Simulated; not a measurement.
# The network of 48SiO₂–24B₂O₃–14Na₂O–14MgO (mol %) glass

A 48SiO₂–24B₂O₃–14Na₂O–14MgO (mol %) glass at 2.42 g/cm³. The cell comes from a melt at 3000 K, run with Guillot and Sator's pair potential (2007) with the boron terms of Wang and co-workers (2018) and cooled to 300 K at 50 K/ps. After that the atoms were relaxed with PBE in the fixed cell.

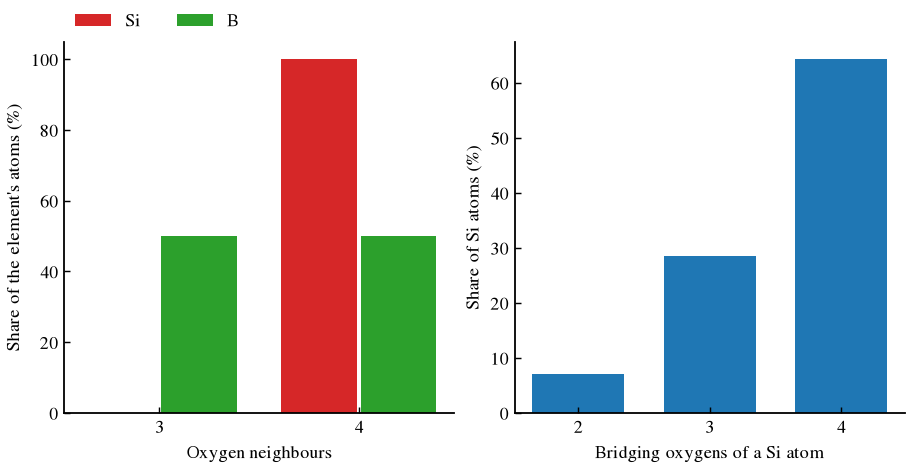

All 14 Si atoms have four oxygen neighbours. Of the 14 B atoms 7 have four oxygen neighbours and 7 have three. Bonds to Na and Mg aren't counted here. An oxygen bridges where it is bound to two or more Si or B atoms: 48 of the 57 oxygens do, 9 hang on one such atom. On average a Si atom has 3.57 bridging oxygens. Neighbouring units (each a Si or B atom with its oxygens) share one corner each, never an edge.

Unless a measurement is named, the values are calculated.

Run time: 5.8 min on 4 threads of Arm Neoverse V2, shared host (relaxation of atoms, PBE, Na8Mg4Si14B14O57, 97 atoms, k-mesh 1×1×1, cutoff 420 eV).
